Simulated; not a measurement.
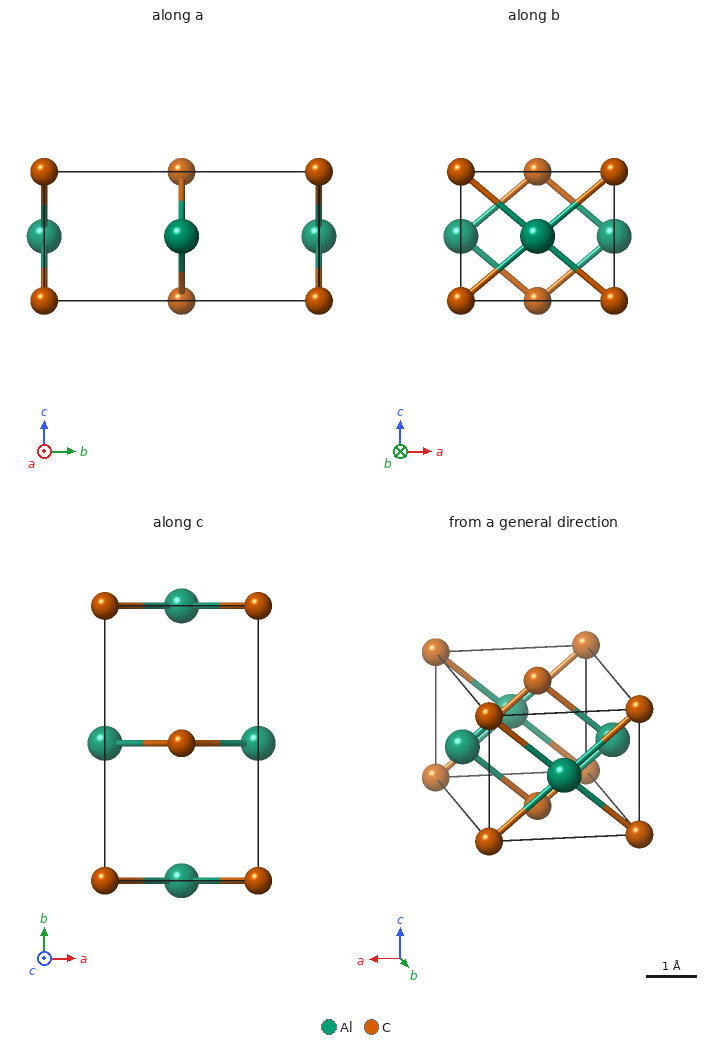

A ball-and-stick rendering, viewed along the a axis, along the b axis, along the c axis and from a general direction. One conventional unit cell is framed, with atoms on its boundary repeated.

Contacts drawn as bonds: Al–C up to 2.56 Å (cut-off distances).

Read off the composition.

Answer. AlC. The cell holds 2 Al, 2 C, counting shared atoms by their share.

Give the crystal system and centring.

Answer. Base-centred orthorhombic.

Name the space group.

Answer. Cmmm (No. 65), with Al on 2c and C on 2a.

Describe the environment of the Al atoms.

Answer. Each Al has four C in a distorted square planar arrangement at about 2.0 Å. Some metal-metal contacts may not be counted.

It derives from a textbook structure type filled with these elements (whether it is the usual form wasn't checked). This is the structure after a relaxation with the program, DFT PBE, scalar-relativistic, plane waves, PAW.

Cost: the PBE cell relaxation behind this (2 atoms in its input) took 6.2 min of wall time on one thread of Intel Xeon at 2.5 GHz (Skylake/Cascade Lake), with a peak memory of 0.59 GiB. The host was shared, and the program was a development build.
